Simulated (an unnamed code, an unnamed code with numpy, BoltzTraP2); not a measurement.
# Li3TeCl (invented, started as antiperovskite): band edges, effective masses and transport, part 2 of 3

Aim: where do the bands of Li3TeCl (invented, started as antiperovskite) have their extrema, how heavy are electrons and holes, and what Seebeck coefficient follows?

unnamed code; DFT PBEsol, scalar-relativistic, plane waves, PAW.

So far, gap on the ground-state mesh (eV): step 2 (a first look on a coarse mesh) 2.51; step 3 (relaxing the structure, k-mesh 4×4×4) 3.36; step 5 (tight relaxation) 3.36. The relaxed cell has a = 5.134 Å (conventional setting).

**6. Band mesh and path**

A mesh of 10×10×10 points at fixed density shows where the extrema lie and feeds the interpolation.

Input file input.yaml:

```yaml
crystal:
  lattice:
    - [5.134346105, 0.0, 0.0]
    - [0.0, 5.134346105, 0.0]
    - [0.0, 0.0, 5.134346105]
  atoms:
    - { symbol: Cl, position: [0.0, 0.0, 0.0] }
    - { symbol: Te, position: [0.5, 0.5, 0.5] }
    - { symbol: Li, position: [0.5, 0.5, 0.0] }
    - { symbol: Li, position: [0.5, 0.0, 0.5] }
    - { symbol: Li, position: [0.0, 0.5, 0.5] }
kpoints:
  mp_grid: { grid: [6, 6, 6] }
  band_path:
    path:
      - [[0.0, 0.0, 0.0], [0.0, 0.5, 0.0], [0.5, 0.5, 0.0], [0.0, 0.0, 0.0], [0.5, 0.5, 0.5], [0.0, 0.5, 0.0]]
      - [[0.5, 0.5, 0.5], [0.5, 0.5, 0.0]]
    npoints: 8
hamiltonian:
  xc: pbesol
scf:
  occupations: { method: gaussian, width: 0.01 }
  n_extra_bands: 11
output:
  eigenvalues: true
  boltztrap: { nscf_kmesh: [10, 10, 10] }
checkpoint:
  read: start.run
  write: ck
  compress: false
  write_wavefunctions: false
  write_every: 100000
```

Launch:

```
dft run input.yaml --threads 4 --pin off --max-ram 9216MiB --backend cpu --events-out ev --progress --plain --runs-dir out
```

Numbers of over 12 decimals in the logs are rounded to 6 here.

Output:

```text
Warning: checkpoint.read: basis.xc_grid differs: saved 2, current 1 (points along each axis for each point of the dense box; where the key is left out runs that use forces, runs that use the stress, dielectric runs by a finite field, finite-displacement phonons, runs of phonons.displacement_patterns under a GGA or a meta-GGA, phonons by method: dfpt, dielectric runs by the response, runs on support functions, runs on [...]
[...]
Crystal: 5 atoms, lattice volume = 135.349 Å³
Basis set: ecut = 420 eV, 2601 PW (Γ)
Bands: 27, of which v1, the nominal top of the filled ones, is band 16 counted from 1 (15 counted from 0)
Symmetry: 48 space group operations
[...]
k-points: 20 of 216
[...]
SCF iter   3: F=-8576.206819 eV  HF=-8576.206819 eV  |F-HF|=2.24e-10  |Δ(HF+E_count)|=  2.96e-10  Δρ=5.60e-7  dr2=1.98e-10  ethr=1.86e-12  ⟨swp⟩=1.0  Hψ=1182  notcnv=0
SCF 1 converged in 3 iterations: F = -8576.206819 eV  dr2 = 1.98e-10
[...]
NSCF: frozen V_eff on 50 k-points
[...]
SCF converged after 3 iterations
Free energy (F): -8576.206819 eV
[...]
Internal energy: -8576.206819 eV  (E = F + TS)
E sigma→0 (E₀):  -8576.206819 eV
Fermi energy:    2.441381 eV
[...]
--- Band table (eV; the first three rows and the last of 20) ---
  k-point 0: bands = [... 12 lower, -0.5720, 0.5444, 0.5444, 0.5444, 4.1210, 6.0662, 6.0662, 9.0787, ... 7 higher]
  k-point 1: bands = [... 12 lower, -0.4973, 0.3616, 0.4794, 0.4794, 4.5216, 6.1647, 6.2667, 7.9750, ... 7 higher]
  k-point 2: bands = [... 12 lower, -0.2947, 0.0135, 0.2943, 0.2943, 5.4420, 6.4485, 6.6441, 7.2732, ... 7 higher]
  k-point 19: bands = [... 12 lower, -0.2512, -0.0614, -0.0614, -0.0614, 5.4972, 5.4972, 5.4972, 8.6969, ... 7 higher]
```

It took 1.2 s on 4 threads of AMD EPYC 9R45, shared host; peak memory 0.49 GiB.

This step gave:

```
free energy     : -8576.2068 eV
energy per atom : -1715.2414 eV
```

Electronic bands along the path, in eV, zero at the Fermi level of the run; v1 is the highest filled band, c1 the lowest empty one:

```tsv
point	v4	v3	v2	v1	c1	c2	c3	c4
Γ	-3.01	-1.90	-1.90	-1.90	1.68	3.62	3.62	6.64
X	-2.53	-2.53	-2.35	-2.35	3.70	4.23	4.30	4.60
M	-2.39	-2.29	-1.68	-1.68	1.79	3.87	4.02	4.02
Γ	-3.01	-1.90	-1.90	-1.90	1.68	3.62	3.62	6.64
R	-2.69	-2.50	-2.50	-2.50	3.06	3.06	3.06	6.26
X	-2.53	-2.53	-2.35	-2.35	3.70	4.23	4.30	4.60
jump to R	-2.69	-2.50	-2.50	-2.50	3.06	3.06	3.06	6.26
M	-2.39	-2.29	-1.68	-1.68	1.79	3.87	4.02	4.02
```

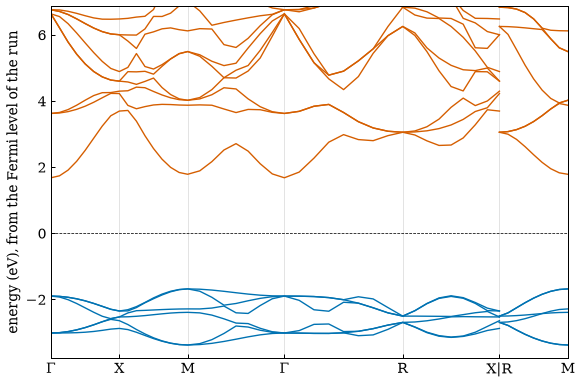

Electronic bands along the path; lines of filled and empty bands in two colours.

On this path the gap is indirect, 3.36 eV, with the valence top at M and the conduction bottom at Γ. The least direct gap is 3.47 eV.

**7. Effective masses**

The curvature is taken from levels at small steps around each extremum, in 13 directions and at two step lengths.

input.yaml, the sections that differ from step 6:

```yaml
kpoints:
  mp_grid: { grid: [6, 6, 6] }
output:
  eigenvalues: true
  eigenstates:
    kpoints:
      - [0.0, 0.0, 0.0]
      - [0.006537252, 0.0, 0.0]
      - [0.0, 0.006537252, 0.0]
      - [0.0, 0.0, 0.006537252]
      - [0.004622536, 0.004622536, 0.0]
      - [0.004622536, -0.004622536, 0.0]
      - [0.004622536, 0.0, 0.004622536]
      - [0.004622536, 0.0, -0.004622536]
      [... 151 more points cut here ...]
# crystal, hamiltonian, scf, checkpoint: as in step 6
```

Output:

```text
[...]
Crystal: 5 atoms, lattice volume = 135.349 Å³
Basis set: ecut = 420 eV, 2601 PW (Γ)
Bands: 27, of which v1, the nominal top of the filled ones, is band 16 counted from 1 (15 counted from 0)
Symmetry: 48 space group operations
[...]
k-points: 20 of 216
[...]
SCF iter   3: F=-8576.206819 eV  HF=-8576.206819 eV  |F-HF|=2.24e-10  |Δ(HF+E_count)|=  2.96e-10  Δρ=5.60e-7  dr2=1.98e-10  ethr=1.86e-12  ⟨swp⟩=1.0  Hψ=1182  notcnv=0
SCF 1 converged in 3 iterations: F = -8576.206819 eV  dr2 = 1.98e-10
[...]
SCF converged after 3 iterations
Free energy (F): -8576.206819 eV
[...]
Internal energy: -8576.206819 eV  (E = F + TS)
E sigma→0 (E₀):  -8576.206819 eV
Fermi energy:    2.441381 eV
[...]
--- Band table (eV; the first three rows and the last of 20) ---
  k-point 0: bands = [... 12 lower, -0.5720, 0.5444, 0.5444, 0.5444, 4.1210, 6.0662, 6.0662, 9.0787, ... 7 higher]
  k-point 1: bands = [... 12 lower, -0.4973, 0.3616, 0.4794, 0.4794, 4.5216, 6.1647, 6.2667, 7.9750, ... 7 higher]
  k-point 2: bands = [... 12 lower, -0.2947, 0.0135, 0.2943, 0.2943, 5.4420, 6.4485, 6.6441, 7.2732, ... 7 higher]
  k-point 19: bands = [... 12 lower, -0.2512, -0.0614, -0.0614, -0.0614, 5.4972, 5.4972, 5.4972, 8.6969, ... 7 higher]
```

Run time: 1.9 s. Hardware: 4 threads; peak memory 0.61 GiB.

Numbers from this step:

| Quantity | Value |
| --- | --- |
| gap | 3.359 eV |
| least direct gap at the extrema | 3.466 eV |

Principal masses from central differences at 0.008 and 0.03 1/Å; none where several bands meet, where no mass tensor could be fitted or where the gap at the point is too small for a parabola. Band extrema:

```tsv
band	point	k1	k2	k3	valleys in the zone	degeneracy	E - E_VBM (eV)	direct gap there (eV)	m1 (m_e)	m2 (m_e)	m3 (m_e)	DOS mass of one valley (m_e)	conductivity mass (m_e)	non-parabolicity (1/eV)
conduction	Γ	0	0	0	1	1	3.359	3.577	0.366	0.366	0.366	0.366	0.366	-
conduction	M	0	-0.5	-0.5	3	1	3.466	3.466	0.415	0.415	0.505	0.443	0.441	-
valence	M	0	-0.5	-0.5	3	2	0	3.466	-	-	-	-	-	-
```

Cartesian directions of the cell. Directional masses, by row:

```tsv
band	point	branch from the edge	offset from the edge (eV)	m along 100 (m_e)	m along 010 (m_e)	m along 001 (m_e)	m along 110 (m_e)	m along 101 (m_e)	m along 011 (m_e)	m along 111 (m_e)
conduction	Γ	1	0	0.366	0.366	0.366	0.366	0.366	0.366	0.366
conduction	M	1	0	0.504	0.415	0.415	0.455	0.455	0.414	0.441
valence	M	1	0	1.19	1.23	1.23	1.22	1.22	4.73	2.38
valence	M	2	0	1.19	0.962	0.962	1.07	1.07	0.609	0.733
```

Band alignment, in eV, zero at the valence-band maximum:

```tsv
	energy (eV)
conduction Γ	3.36
conduction M	3.47
valence M	0.00
valence M	0.00
```

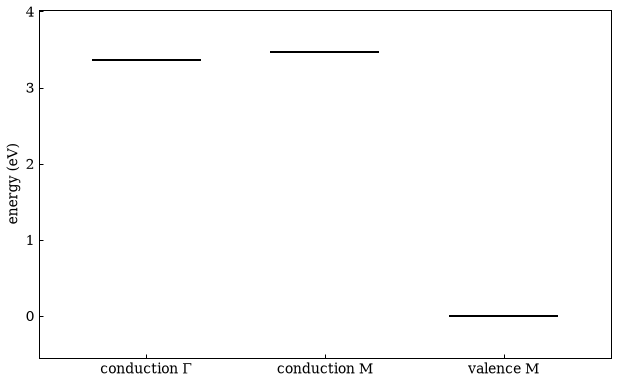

Band alignment.

The refined gap is 3.359 eV, within a few meV of the value on the ground-state mesh. Spin–orbit coupling is left out, and with these heavy atoms it can move the edges and change the masses.

**8. Boltzmann transport at constant relaxation time**

Boltzmann transport with one relaxation time: doping only moves the chemical potential, and τ drops out of the Seebeck and Hall coefficients.

This step: DFT PBEsol, scalar-relativistic, plane waves, PAW (unnamed code with numpy post-processing).

Numbers from this step:

```yaml
hole_density_of_states_mass_at_300_k: 5.28 m_e, all valleys
electron_density_of_states_mass_at_300_k: 0.392 m_e, all valleys; rough where light
gap_used: 3.359 eV
```

Rigid bands, constant relaxation time; rows that the mesh does not resolve are left out; x, y and z agree. Transport, by row, the first 40 of 48 rows:

```tsv
T (K)	doping (cm^-3, + holes)	mu - E_VBM (eV)	S x (uV/K)	sigma/tau x (1/(Ω m s))	kappa_e/tau x (W/(m K s))	S² sigma/tau x (W/(m K² s))	R_H, B along z (cm³/C)	Lorenz number (1e-8 V²/K²)	conductivity mass (m_e)	minority/majority carriers	mean S with tau ~ 1/DOS (uV/K)
300	-1.00e21	3.752	-33.1	5.60e19	4.01e14	6.12e10	-0.00621	2.39	0.503	2.90e-64	-15.4
300	-3.00e20	3.582	-68.2	1.88e19	1.29e14	8.74e10	-0.0208	2.28	0.449	6.70e-61	-36.8
300	-1.00e20	3.497	-113	6.66e18	4.76e13	8.50e10	-0.0627	2.38	0.423	5.40e-59	-29.2
300	-3.00e19	3.432	-155.3	2.12e18	1.72e13	5.11e10	-0.209	2.71	0.399	2.20e-57	-50.4
300	-1.00e19	3.385	-212.3	7.26e17	5.73e12	3.27e10	-0.627	2.63	0.388	4.20e-56	-124.7
300	-3.00e18	3.345	-300.7	2.20e17	1.66e12	1.99e10	-2.09	2.52	0.385	6.60e-55	-219.8
300	-1.00e18	3.314	-390.9	7.35e16	5.46e11	1.12e10	-6.26	2.48	0.384	6.60e-54	-311.5
300	-1.00e17	3.253	-587.3	7.36e15	5.42e10	2.54e9	-62.6	2.46	0.383	6.90e-52	-508.5
300	1.00e17	0.2074	918.1	2.11e15	1.11e10	1.78e9	50.5	1.75	1.33	6.90e-52	856.9
300	1.00e18	0.1478	719.7	2.11e16	1.11e11	1.09e10	5.05	1.75	1.33	6.90e-54	658.6
300	3.00e18	0.1194	625.1	6.34e16	3.33e11	2.48e10	1.68	1.75	1.33	7.70e-55	564
300	1.00e19	0.0881	521.5	2.11e17	1.11e12	5.74e10	0.505	1.75	1.34	6.90e-56	460.7
300	3.00e19	0.0592	427.4	6.32e17	3.33e12	1.16e11	0.168	1.75	1.34	7.50e-57	367.3
300	1.00e20	0.0264	325.3	2.10e18	1.11e13	2.22e11	0.0501	1.76	1.34	6.30e-58	267.6
300	3.00e20	-0.0066	234.8	6.23e18	3.35e13	3.44e11	0.0165	1.79	1.36	5.90e-59	182
300	1.00e21	-0.0529	143.6	1.99e19	1.14e14	4.10e11	0.00472	1.91	1.42	2.90e-60	95.6
600	-1.00e21	3.743	-65.4	5.51e19	7.47e14	2.36e11	-0.00623	2.26	0.512	3.90e-32	-31.9
600	-3.00e20	3.566	-123.1	1.83e19	2.34e14	2.78e11	-0.0209	2.13	0.462	4.10e-30	-63.2
600	-1.00e20	3.465	-189.1	6.41e18	8.47e13	2.29e11	-0.0628	2.2	0.439	8.50e-29	-84.5
600	-3.00e19	3.381	-269.3	1.99e18	2.82e13	1.44e11	-0.21	2.36	0.425	1.40e-27	-144.5
600	-1.00e19	3.316	-352.7	6.71e17	9.83e12	8.35e10	-0.629	2.44	0.42	1.50e-26	-225.6
600	-3.00e18	3.251	-451.7	2.02e17	3.00e12	4.13e10	-2.1	2.47	0.417	1.80e-25	-324.4
600	-1.00e18	3.193	-545	6.76e16	1.00e12	2.01e10	-6.29	2.48	0.417	1.60e-24	-417.7
600	-1.00e17	3.073	-742.7	6.77e15	1.01e11	3.73e9	-62.9	2.48	0.416	1.70e-22	-615.5
600	1.00e17	0.4803	1010	1.72e15	1.57e10	1.75e9	42.7	1.52	1.64	1.70e-22	950.7
600	1.00e18	0.3612	811.1	1.72e16	1.57e11	1.13e10	4.27	1.52	1.64	1.70e-24	752.3
600	3.00e18	0.3044	716.5	5.16e16	4.71e11	2.65e10	1.42	1.52	1.64	1.80e-25	657.6
600	1.00e19	0.2421	612.8	1.72e17	1.57e12	6.46e10	0.427	1.52	1.64	1.70e-26	554
600	3.00e19	0.185	518.3	5.15e17	4.71e12	1.38e11	0.142	1.52	1.64	1.80e-27	459.5
600	1.00e20	0.1218	415.1	1.71e18	1.57e13	2.95e11	0.0423	1.53	1.65	1.60e-28	356.6
600	3.00e20	0.0624	322	5.07e18	4.68e13	5.26e11	0.0139	1.54	1.67	1.70e-29	264.3
600	1.00e21	-0.0086	223.6	1.62e19	1.53e14	8.11e11	0.00389	1.57	1.74	1.30e-30	168
900	-1.00e21	3.728	-94.6	5.37e19	1.02e15	4.80e11	-0.00625	2.12	0.525	3.00e-21	-48.3
900	-3.00e20	3.537	-165.9	1.77e19	3.21e14	4.86e11	-0.0209	2.02	0.478	1.20e-19	-91.6
900	-1.00e20	3.417	-243.4	6.12e18	1.13e14	3.63e11	-0.0629	2.05	0.46	1.70e-18	-139
900	-3.00e19	3.308	-336.9	1.87e18	3.55e13	2.13e11	-0.21	2.1	0.451	2.20e-17	-217.7
900	-1.00e19	3.219	-427.7	6.29e17	1.21e13	1.15e11	-0.631	2.13	0.448	2.10e-16	-304.3
900	-3.00e18	3.123	-529.9	1.89e17	3.64e12	5.31e10	-2.1	2.14	0.447	2.40e-15	-405.1
900	-1.00e18	3.038	-624.1	6.31e16	1.22e12	2.46e10	-6.31	2.14	0.446	2.20e-14	-499
900	-1.00e17	2.859	-822.3	6.32e15	1.22e11	4.27e9	-63.1	2.14	0.446	2.20e-12	-697
```

Mean of the diagonal. Seebeck coefficient against p-type doping:

```tsv
p-type doping (cm^-3)	300 K (μV/K)	600 K (μV/K)	900 K (μV/K)
1.0e17	918	1010	1056
1.0e18	720	811	858
3.0e18	625	716	763
1.0e19	522	613	660
3.0e19	427	518	565
1.0e20	325	415	462
3.0e20	235	322	368
1.0e21	144	224	266
```

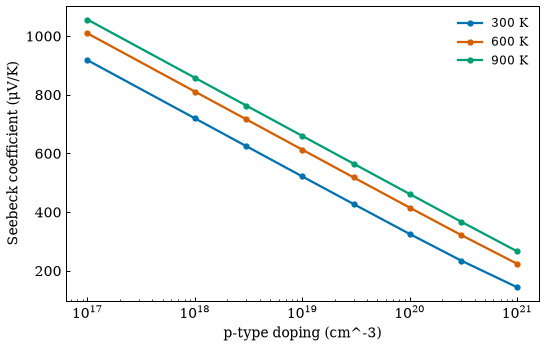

Seebeck coefficient against p-type doping.

The density of states has structure finer than the step of the table below, so its rows give means over 0.5 eV, whole bins alone (the curve runs from -1.5 to 4.82 eV). Peaks (eV: height): -1.46: 15.0, -0.78: 9.40, -0.62: 9.28, -0.22: 17.9, 4.42: 2.96.

The density of states by energy, zero at the valence-band maximum; means over each step:

```tsv
energy (eV)	density of states (states/eV/cell)
-1.0	5.88
-0.5	7.73
0.0	3.66
0.5	0
1.0	0
1.5	0
2.0	0
2.5	0
3.0	0
3.5	0.265
4.0	1.22
4.5	2.15
```

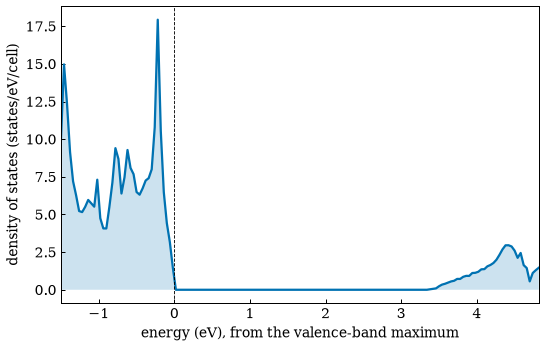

Density of states, plotted against energy.

Settings: bands on 10×10×10 points, 416 star functions (5 a point), sums on 70×70×70; no shift of the gap.

The thermal density-of-states mass of electrons, 0.39 mₑ, agrees with 0.37 mₑ from the curvature and the valley count.

**9. The same bands in BoltzTraP2**

A public code on the same bands checks the own sums.

This step: DFT PBEsol, scalar-relativistic, plane waves, PAW; rigid bands, constant relaxation time (BoltzTraP2 26.3.1).

Launch:

```
btp2 -vv -n 4 interpolate -m 5 -e -0.2 -E 0.2 boltztrap.boltztrap
btp2 -vv -n 4 integrate interpolation.bt2 300:801:250
```

Output:

```text
[... loader messages cut ...]
INFO    │ successfully loaded a VASP calculation
INFO    │ Fermi energy: 0.089719
INFO    │ Number of independent second-order linear response tensors: 1
INFO    │ Nvalence (before BANDANA) = 32.0
INFO    │ BANDANA output
INFO    │ 10 -0.034334 -0.00923035 True
INFO    │ 11 -0.034334 -0.00711364 True
INFO    │ 12 -0.021020 0.00192233 True
INFO    │ 13 -0.00394337 0.020007 True
INFO    │ 14 -0.00225633 0.027993 True
INFO    │ 15 -0.00225633 0.027993 True
INFO    │ 16 0.151443 0.225569 True
INFO    │ 17 0.202019 0.245069 True
INFO    │ 18 0.202019 0.253513 True
INFO    │ 19 0.236949 0.333637 True
INFO    │ 20 0.258857 0.333637 True
INFO    │ 21 0.265169 0.341027 True
INFO    │ 22 0.286421 0.365127 True
INFO    │ Nvalence (after BANDANA chops off low and high lying bands) = 12.0
INFO    │ there are 56 irreducible k points in the input
INFO    │ 280 irreducible k points have been requested
INFO    │ 48 unique rotations
INFO    │ 13440 total k points in the sphere
INFO    │ 393 irreducible k points have been generated
INFO    │ the interpolation took 0.0207 s
INFO    │ about to save the results to <dir>
INFO    │ saving the results took 0.0253 s
INFO    │ successfully loaded a BT2 calculation
INFO    │ Fermi energy: 0.089719
INFO    │ sucessfully loaded interpolation.bt2
INFO    │ rebuilding the bands took 0.113 s
INFO    │ computing the DOS took 0.0714 s
INFO    │ smoothing the DOS took 0.000427 s
INFO    │ Temperatures: [300. 550. 800.]
INFO    │ Fermi level from DFT: 0.089719
INFO    │ Refined Fermi level: 0.089577
INFO    │ Intrinsic chemical potential for each T: [0.08957704 0.08957704 0.08957704]
INFO    │ Chemical potentials: [-1.07763948e-02 -1.03019105e-02 -9.82742616e-03 -9.35294183e-03
INFO    │  ...
INFO    │ computing the FD moments took 0.135 s
INFO    │ trace output file: interpolation.trace
INFO    │ conductivity/seebeck output file: interpolation.condtens
INFO    │ Hall coefficient output file: interpolation.halltens
INFO    │ JSON output file: interpolation.btj
```

Elapsed: 2.5 s, on 4 threads; peak memory 0.61 GiB.

Resolved: 1.6 or more steps of the interpolation mesh to the thermal or Fermi wavevector, and some 400 points in the thermal shell; interpolated between the rows of .condtens and .halltens to the stated doping; x, y and z agree. Transport, by row:

```tsv
T (K)	doping (cm^-3, + holes)	mu - E_VBM (eV)	S x (uV/K)	sigma/tau x (1/(Ω m s))	kappa_e/tau x (W/(m K s))	R_H xyz, B along z (cm³/C)	resolved by the mesh
300	-1.00e21	3.753	-37.1	5.47e19	4.15e14	-0.00636	no
300	-3.00e20	3.582	-64	1.87e19	1.28e14	-0.021	no
300	-1.00e20	3.497	-115.3	6.61e18	4.77e13	-0.063	no
300	-3.00e19	3.433	-153	2.20e18	1.69e13	-0.201	no
300	-1.00e19	3.385	-217	7.33e17	5.67e12	-0.62	no
300	-1.00e18	3.314	-393.7	7.27e16	5.55e11	-6.33	no
300	1.00e18	0.1481	717.5	2.14e16	1.11e11	4.94	yes
300	1.00e19	0.0884	519.4	2.13e17	1.12e12	0.493	yes
300	3.00e19	0.0595	425.3	6.39e17	3.36e12	0.164	yes
300	1.00e20	0.0267	323.3	2.12e18	1.12e13	0.0491	yes
300	3.00e20	-0.0063	233.1	6.25e18	3.39e13	0.0162	yes
300	1.00e21	-0.0527	143.2	1.98e19	1.16e14	0.0047	yes
550	-1.00e21	3.746	-60.7	5.52e19	6.95e14	-0.00622	yes
550	-3.00e20	3.569	-114.3	1.83e19	2.19e14	-0.021	no
550	-1.00e20	3.471	-177.3	6.47e18	7.94e13	-0.0627	no
550	-3.00e19	3.392	-253.6	2.02e18	2.67e13	-0.208	yes
550	-1.00e19	3.33	-335.3	6.85e17	9.29e12	-0.624	yes
550	-1.00e18	3.216	-526.4	6.89e16	9.49e11	-6.26	yes
550	1.00e18	0.3238	799	1.79e16	1.55e11	4.39	yes
550	1.00e19	0.2145	600.8	1.79e17	1.55e12	0.438	yes
550	3.00e19	0.1621	506.3	5.35e17	4.65e12	0.146	yes
550	1.00e20	0.1041	403.2	1.78e18	1.55e13	0.0435	yes
550	3.00e20	0.0491	310.5	5.26e18	4.63e13	0.0143	yes
550	1.00e21	-0.0175	213.2	1.68e19	1.51e14	0.00403	yes
800	-1.00e21	3.735	-85.4	5.42e19	9.39e14	-0.00624	yes
800	-3.00e20	3.548	-152.5	1.78e19	2.95e14	-0.021	yes
800	-1.00e20	3.434	-226.5	6.22e18	1.05e14	-0.0629	no
800	-3.00e19	3.335	-317	1.92e18	3.33e13	-0.21	yes
800	-1.00e19	3.254	-406.4	6.44e17	1.14e13	-0.629	yes
800	-1.00e18	3.092	-602.1	6.47e16	1.15e12	-6.29	yes
800	1.00e18	0.5183	845.2	1.50e16	1.59e11	3.55	yes
800	1.00e19	0.3595	646.9	1.50e17	1.60e12	0.355	yes
800	3.00e19	0.2835	552.3	4.50e17	4.79e12	0.118	yes
800	1.00e20	0.1998	448.9	1.50e18	1.59e13	0.0351	yes
800	3.00e20	0.122	355.2	4.44e18	4.75e13	0.0114	yes
800	1.00e21	0.032	254.5	1.43e19	1.55e14	0.00315	yes
```

Where its mesh resolves the carriers it lies within 3 µV/K of the own sums, in the mean over directions.

**10. Transport again, with the gap or the interpolation changed**

Another number of star functions tests whether the interpolation has settled.

This step: DFT PBEsol, scalar-relativistic, plane waves, PAW (unnamed code with numpy post-processing).

Numbers from this step:

* hole density-of-states mass at 300 K: 5.29 m_e, all valleys
* electron density-of-states mass at 300 K: 0.394 m_e, all valleys; rough where light

(Part 2 of 3 ends here.)

[Launcher and loader lines and one remark on files are left out of these logs.]

[Logs are printed without paths, hosts, clocks, repeated set-up lines and the standing remarks that a program may print on its own settings, such as how far it seeks lower states.]

[Hosts, paths, dates, database ids (printed as entryN), source tags and the programs' standing remarks are cut or masked in the printed files.]
